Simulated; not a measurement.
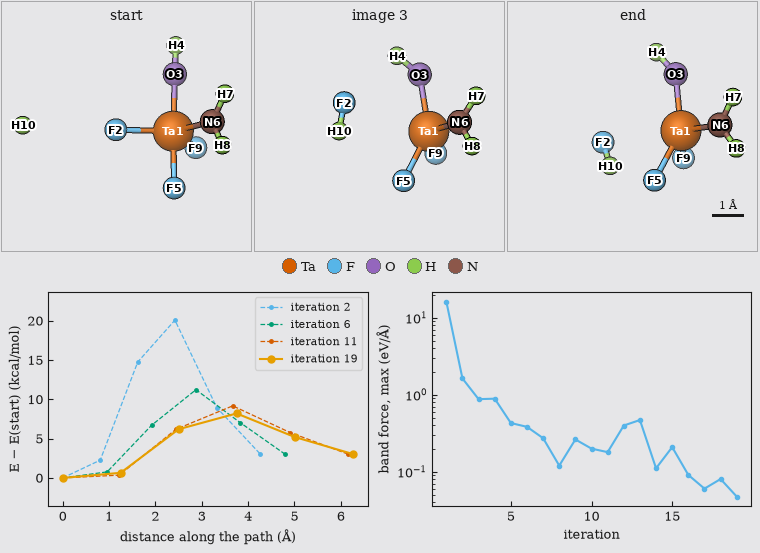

A nudged-elastic-band calculation for TaNH$_{4}$OF$_{3}$ (multiplicity 2), made up at the start of TaNH₃OF₃ and H. Images are numbered from 0 (start) to 5 (end). The plot follows the band through its iterations. A ball-and-stick model, seen at a tilt.

Level of theory: UKS PBE/def2-SVP. Run with 4 movable images; no climbing image; force threshold 0.05 eV/Å; iteration limit 60; starting path through a guess of the saddle point.

Question: Did the band converge, and can the barrier be trusted?

Answer: The run is converged, with reservations. The band converged in 19 iterations. The largest component of the band force went from 16 to 0.048 eV/Å. No image climbed, so unless symmetry puts the highest image on the saddle point, the true maximum along this path can be higher. The first iteration put the highest image at 83.8 kcal/mol. The highest point, image 3, lies 8.2 kcal/mol above the start and 5.2 kcal/mol above the end; the end is at +3.0 kcal/mol relative to the start.

Limits of the set-up: the start holds two separate molecules, 3.1 Å apart at their closest, whose relative position is a soft coordinate and is computed without a dispersion correction.

Cost: 89 s on 4 threads of AMD EPYC 9R45 96-Core Processor (Zen 5), on a shared host, peak memory 0.26 GiB.
